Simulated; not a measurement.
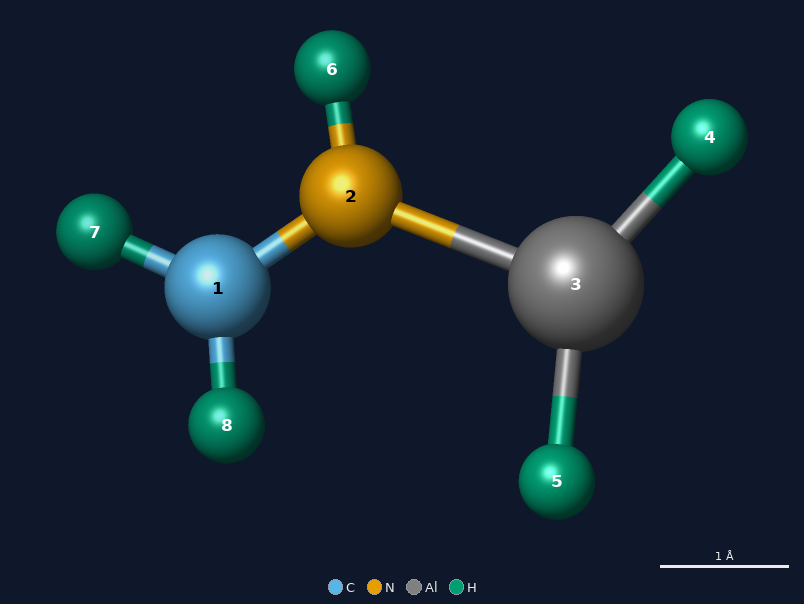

Atoms carry their numbers in the input. The species has charge +1 and is a spin singlet. Computed geometry: PBE0-D4/def2-TZVP optimisation. No frequency run is at hand to confirm it as a minimum.

List the bonds and their lengths.

| bond | length (Å) |
| --- | --- |
| C1–N2 | 1.274 |
| C1–H7 | 1.088 |
| C1–H8 | 1.089 |
| N2–Al3 | 1.946 |
| N2–H6 | 1.020 |
| Al3–H4 | 1.558 |
| Al3–H5 | 1.561 |

The PBE0-D4/def2-TZVP run behind this (8 atoms in its input) took 18 s (wall time) on 2 threads of Arm Neoverse V1. The host was shared, and the program was a development build.
